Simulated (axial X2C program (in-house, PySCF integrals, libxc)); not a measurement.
# Relativistic diatomic calculation for RaBe

System: RaBe, single determinant with Ω = 0.
Method: PBE0, two-component X2C with atomic mean-field Coulomb and Gaunt terms, Ra dyall-cv3z, Be dyall-cv3z (cores contracted) (axial X2C program (in-house, PySCF integrals, libxc)).

### Input
```
{"zs": [88, 4], "q": 0, "bas": ["dyall-cv3z", "dyall-cv3z"], "levels": ["PBE0", "HF", "LDA"], "cc": true, "r0": 3.03, "thr": -2.0, "nmax": 90, "npts": 10, "nst": 2, "ntry": 6}
```

The line is the task of a batch: nuclear charges, charge, bases, the levels to run, a first guess of the distance and further settings. This report covers PBE0 with spin-orbit coupling. The log is that of the reference distance 3.846 Å, started from orbitals converged before.

The run was one of a batch that the task file lists, launched with:
```bash
python <driver script> task.json out
```

### The program's output
```
two-component X2C + atomic mean field  PBE0
basis functions 233  fitting functions 1187  grid points 5089
iter        total energy     max residual
   1     -25013.981177158     6.44e-06
   2     -25013.981177157     7.78e-06
converged
one-electron -34097.72756695  Coulomb 9511.92255946  exact exchange -110.92523924  xc functional -339.66186113  nuclear repulsion 48.43223563  atomic mean-field constant -26.02130493
```

### The points of the curve

```tsv
R (Å)	E (hartree)	dipole (D; origin at the first atom, positive when the second is positive)	highest filled (eV)	lowest empty (eV)
3.500	−25013.979788	−1.08	−3.63	−1.70
3.615	−25013.980685	−1.14	−3.65	−1.65
3.731	−25013.981102	−1.19	−3.68	−1.61
3.846	−25013.981177	−1.22	−3.70	−1.59
3.981	−25013.980972	−1.23	−3.73	−1.57
4.115	−25013.980565	−1.23	−3.75	−1.55
4.288	−25013.979881	−1.19	−3.77	−1.53
```

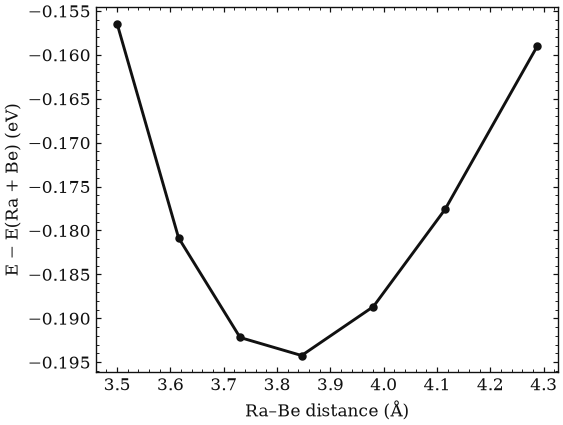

Figure 1. Energy at 7 bond lengths, for one set of occupations held fixed; the line joins the points. A polynomial of degree 5 through 7 points gives rₑ = 3.819 Å, ωₑ = 128.2 cm⁻¹, ωₑxₑ = 2.3 cm⁻¹ and Bₑ = 0.1334 cm⁻¹. The minimum lies 0.19 eV below Ra + Be, each computed as one determinant at the same level.

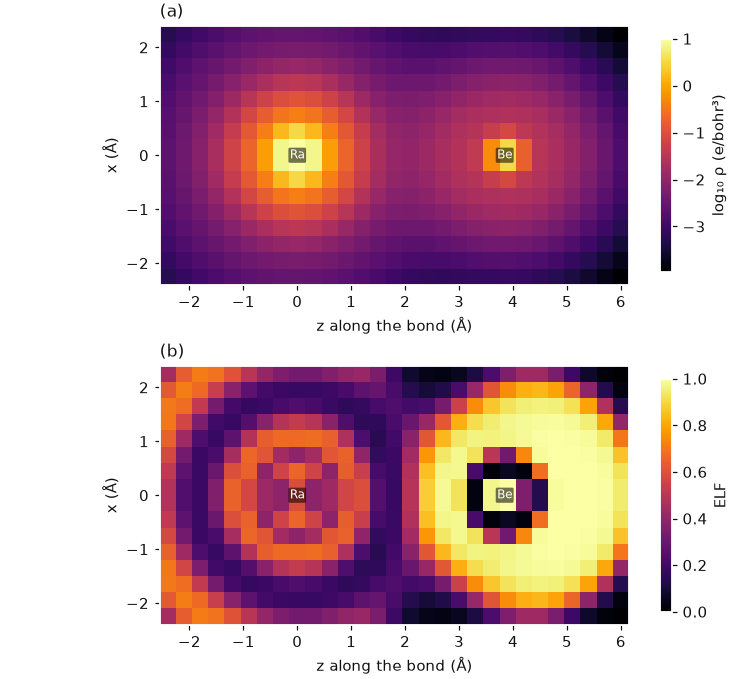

Figure 2. (a) electron density on a logarithmic scale; (b) electron localisation function, in a plane that holds the axis, at 3.85 Å, on points 0.3 Å apart (one half computed, the other mirrored); the structure near the nuclei is finer than these points.

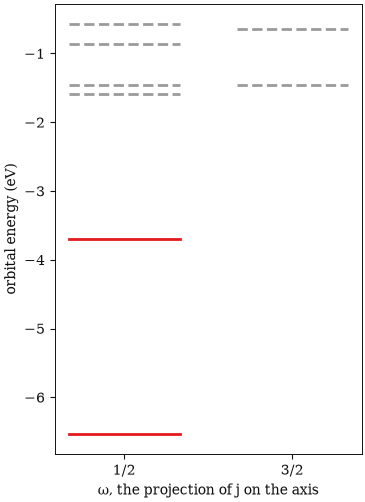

Figure 3. Orbital energies near the frontier at 3.85 Å, filled (solid) and empty (dashed); the Kramers partners at −ω are degenerate and not drawn. The highest filled spinor (1/2; 70 % Ra s, 20 % Be p) lies at −3.70 eV, the lowest empty one (1/2; 57 % Be p, 19 % Ra d) at −1.59 eV.

### Summary

- outcome: converged
- bond length rₑ: 3.819 Å
- ωₑ: 128.2 cm⁻¹
- energy at the minimum: −25013.98118 hartree
- depth below the fragments: 0.19 eV
- hardware: 1 thread of Intel Xeon (Sapphire Rapids), 10 GiB of memory available, shared host
- wall time: 5.4 s

### Notes

Caveats: 7 of the 10 points asked for were kept.
